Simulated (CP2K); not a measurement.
**CH5GaN (SMILES [CH3][Ga][NH2]): PM6**

Aim: the vertical electron affinity of CH5GaN at PM6, from 2 runs. 

The calculation is run with CP2K 2026.2.

5 further runs of the same task are left out: 5 set aside as unsound or not needed.

## (1) Starting point

CH5GaN: 8 atoms, total charge 0, spin state doublet. As SMILES, `[CH3][Ga][NH2]`. The shape comes from GFN2-xTB, which is rough for such elements, and wasn't checked as a minimum. This is one conformer, not always the lowest.

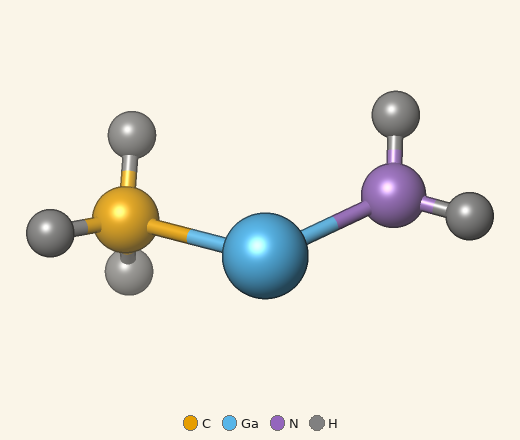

Viewed from a chosen angle; carbon amber, gallium blue, nitrogen purple, hydrogen grey.

## (2) Energy and gradient at PM6

qs.inp

```
&GLOBAL
   PROJECT_NAME qs
   RUN_TYPE ENERGY_FORCE
   PRINT_LEVEL MEDIUM
&END

&FORCE_EVAL
   METHOD Quickstep
   &DFT
      MULTIPLICITY 2
      UKS T
      ! Quickstep
      &QS
         METHOD PM6
         EPS_DEFAULT 1.0E-10
         &SE
            &COULOMB
               CUTOFF [angstrom] 50
               RC_RANGE [angstrom] 0
            &END
            &EXCHANGE
               CUTOFF [angstrom] 50
               RC_RANGE [angstrom] 0
            &END
         &END
      &END
      &POISSON
         PERIODIC NONE
         POISSON_SOLVER ANALYTIC
      &END
      &SCF
         SCF_GUESS ATOMIC
         EPS_SCF 1.0E-07
         MAX_SCF 40
         &OT
            MINIMIZER DIIS
            PRECONDITIONER FULL_ALL
         &END
         &OUTER_SCF
            EPS_SCF 1.0E-07
            MAX_SCF 8
         &END
      &END
      ! extra output
      &PRINT
         &MOMENTS
            PERIODIC F
            REFERENCE COM
            MAX_MOMENT 1
         &END
         &MO_CUBES
            NLUMO 1
            NHOMO -1
            WRITE_CUBE F
         &END
         &HIRSHFELD OFF
         &END
      &END
   &END
   ! atoms, cell and kinds
   &SUBSYS
      &CELL
         ABC 18.3 18.4 20.7
         PERIODIC NONE
      &END
      &COORD
         C      9.553010     9.578870     8.951815
         Ga     7.990960     8.714010    10.187605
         N      8.566660     8.556430    11.997055
         H      9.986700    10.406720     9.509615
         H      9.157890     9.931590     8.001695
         H     10.309040     8.814960     8.781215
         H      8.912220     9.380290    12.480475
         H      8.094960     7.993280    12.698305
      &END
   &END
   &PRINT
      &FORCES ON
      &END
   &END
&END
```

Command:

```sh
OMP_NUM_THREADS=1 cp2k.psmp -i qs.inp > qs.out 2>&1
```

The program printed, cut to the lines that bear on the results:

```text
CP2K| version string:                                       CP2K version 2026.2
[...]
 GLOBAL| Method name                                                        CP2K
[...]
 GLOBAL| Run type                                                   ENERGY_FORCE
[...]
                             - Atoms:                                          8
[...]
                             - Spherical basis functions:                     17
[...]
 Number of electrons:                                                          9
[...]
     1 OT DIIS     0.15E+00    0.0     0.21576129       -12.0402341179 -1.20E+01
[...]
    19 OT DIIS     0.15E+00    0.0     0.00000008       -15.7373268810 -2.52E-12
  *** SCF run converged in    19 steps ***
  Core-core repulsion energy [eV]:                            697.50485583041780
  Core Hamiltonian energy [eV]:                              -683.26992835580370
  Two-electron integral energy [eV]:                         -884.93874021945010
  Electronic energy [eV]:                                   -1125.73929846552892
  Total energy [eV]:                                         -428.23444263511101
  Atomic reference energy [eV]:                               430.01786117007441
  Heat of formation [kcal/mol]:                                41.12661168827227
[...]
 SE_DIPOLE| Moment [Debye]          0.15819750      -0.74629855      -0.93178275
 SE_DIPOLE| Derivative [a.u.]       0.00000000       0.00000000       0.00000000
 *** WARNING in qs_scf_post_se.F:140 :: Printing of MO cube files not ***
 *** implemented for Semi-Empirical method.                           ***
 ENERGY| Total FORCE_EVAL ( QS ) energy [hartree]            -15.737326881004641
 FORCES| Atomic forces [hartree/bohr]
 FORCES|   Atom     x               y               z               |f|
 FORCES|      1 -2.42845651E-02 -1.27641108E-02  1.72776617E-02   3.24219096E-02
 FORCES|      2  3.71626217E-02  1.62166422E-02 -7.42603065E-03   4.12211823E-02
 FORCES|      3 -4.42938590E-03  8.65525930E-04 -7.46166223E-03   8.72037831E-03
 FORCES|      4 -2.78555994E-03 -8.44835831E-04  1.97121058E-03   3.51550322E-03
 FORCES|      5 -2.16120892E-03 -1.74413479E-03  2.09725236E-03   3.48012897E-03
 FORCES|      6 -2.32748466E-03 -1.82155518E-03  1.06759692E-03   3.14245307E-03
 FORCES|      7 -1.65249426E-04  1.28690024E-04 -2.19879979E-03   2.20875282E-03
 FORCES|      8 -1.00916782E-03 -3.62215288E-05 -5.32722891E-03   5.42209365E-03
 FORCES| Sum    -8.32667268E-17 -5.55111512E-17 -3.60822483E-16
 FORCES| Total atomic force                                       3.74443187E-16
[...]
```

It took 1.8 s on 1 thread of Arm Neoverse N1, shared host; peak memory 0.14 GiB.

## (3) The singlet anion at the same level

gas.inp

```
&FORCE_EVAL
    METHOD QS
    &DFT
        CHARGE -1
        MULTIPLICITY 1
        # Quickstep
        &QS
            METHOD PM6
            EPS_DEFAULT 1.0E-10
            &SE
                &COULOMB
                    CUTOFF [angstrom] 50
                    RC_RANGE [angstrom] 0
                &END COULOMB
                &EXCHANGE
                    CUTOFF [angstrom] 50
                    RC_RANGE [angstrom] 0
                &END EXCHANGE
            &END SE
        &END QS
        &POISSON
            PERIODIC NONE
            POISSON_SOLVER ANALYTIC
        &END POISSON
        &SCF
            SCF_GUESS ATOMIC
            EPS_SCF 1.0E-07
            MAX_SCF 30
            &OT ON
                MINIMIZER DIIS
                PRECONDITIONER FULL_ALL
            &END OT
            &OUTER_SCF
                EPS_SCF 1.0E-07
                MAX_SCF 5
            &END OUTER_SCF
        &END SCF
        &PRINT
            &MOMENTS
                PERIODIC F
                REFERENCE COM
                MAX_MOMENT 1
            &END MOMENTS
            &MO_CUBES
                NLUMO 3
                NHOMO -1
                WRITE_CUBE F
            &END MO_CUBES
            &HIRSHFELD OFF
            &END HIRSHFELD
        &END PRINT
    &END DFT
    # atoms, cell and kinds
    &SUBSYS
        &CELL
            ABC [angstrom] 18.3 18.4 20.7
            PERIODIC NONE
        &END CELL
        &COORD
            C      9.553010     9.578870     8.951815
            Ga     7.990960     8.714010    10.187605
            N      8.566660     8.556430    11.997055
            H      9.986700    10.406720     9.509615
            H      9.157890     9.931590     8.001695
            H     10.309040     8.814960     8.781215
            H      8.912220     9.380290    12.480475
            H      8.094960     7.993280    12.698305
        &END COORD
    &END SUBSYS
    # extra output
    &PRINT
        &FORCES ON
        &END FORCES
    &END PRINT
&END FORCE_EVAL

&GLOBAL
    PROJECT gas
    RUN_TYPE ENERGY_FORCE
    PRINT_LEVEL MEDIUM
&END GLOBAL
```

Command:

```sh
OMP_NUM_THREADS=1 cp2k.psmp gas.inp > gas.out
```

The program printed, cut to the lines that bear on the results:

```text
CP2K| version string:                                       CP2K version 2026.2
[...]
 GLOBAL| Method name                                                        CP2K
[...]
 GLOBAL| Run type                                                   ENERGY_FORCE
[...]
                             - Atoms:                                          8
[...]
                             - Spherical basis functions:                     17
[...]
 Number of electrons:                                                         18
[...]
     1 OT DIIS     0.15E+00    0.0     0.39165342       -12.3235066350 -1.23E+01
[...]
     9 OT DIIS     0.15E+00    0.0     0.00000008       -15.7921421916 -5.42E-12
  *** SCF run converged in     9 steps ***
  Core-core repulsion energy [eV]:                            697.50485583041780
  Core Hamiltonian energy [eV]:                              -710.82509160501661
  Two-electron integral energy [eV]:                         -832.81161463429692
  Electronic energy [eV]:                                   -1127.23089892216512
  Total energy [eV]:                                         -429.72604309174727
  Atomic reference energy [eV]:                               430.01786117007441
  Heat of formation [kcal/mol]:                                 6.72948528665131
[...]
 *** WARNING in qs_scf_post_se.F:140 :: Printing of MO cube files not ***
 *** implemented for Semi-Empirical method.                           ***
 ENERGY| Total FORCE_EVAL ( QS ) energy [hartree]            -15.792142191556119
 FORCES| Atomic forces [hartree/bohr]
 FORCES|   Atom     x               y               z               |f|
 FORCES|      1 -3.66700029E-03 -4.31005612E-04  1.94502992E-02   1.97976462E-02
 FORCES|      2 -8.50585766E-03 -3.22543982E-03 -4.03072506E-02   4.13210301E-02
 FORCES|      3  1.82975822E-02  9.33179684E-03  2.68500811E-02   3.38054848E-02
 FORCES|      4 -4.46300551E-04 -2.52621337E-03 -3.74463112E-03   4.53907484E-03
 FORCES|      5 -1.42612161E-03 -3.71975923E-03  6.71112806E-03   7.80446484E-03
 FORCES|      6 -4.44759125E-03  2.29730927E-03  1.00013979E-03   5.10479945E-03
 FORCES|      7  3.12750089E-03 -6.43723623E-03 -4.36023243E-04   7.17003405E-03
 FORCES|      8 -2.93221177E-03  4.71054816E-03 -9.52374310E-03   1.10221964E-02
 FORCES| Sum    -1.38777878E-16 -8.32667268E-17 -1.38777878E-17
 FORCES| Total atomic force                                       1.62435342E-16
[...]
```

Wall time 0.87 s (1 thread of Arm Neoverse N1, shared host); peak memory 0.14 GiB.

## (4) What came out

Level: PM6.

```
                                                 quantity          value
                             doublet CH5GaN: total energy   -15.73733 Eh
                            doublet CH5GaN: dipole moment         1.20 D
doublet CH5GaN: heat of formation at this unrelaxed shape  41.1 kcal/mol
                 doublet CH5GaN: largest force on an atom     2.120 eV/Å
                              singlet anion: total energy   -15.79214 Eh
 singlet anion: heat of formation at this unrelaxed shape   6.7 kcal/mol
                  singlet anion: largest force on an atom     2.125 eV/Å
        vertical electron affinity (to the singlet anion)       1.492 eV
```

At fixed nuclei the extra electron is bound by 1.49 eV (34 kcal/mol). The largest force (doublet CH5GaN) is 2.12 eV/Å: the shape isn't a stationary point for this species at this level. A minimal valence basis can't be trusted even for the sign of an electron affinity.
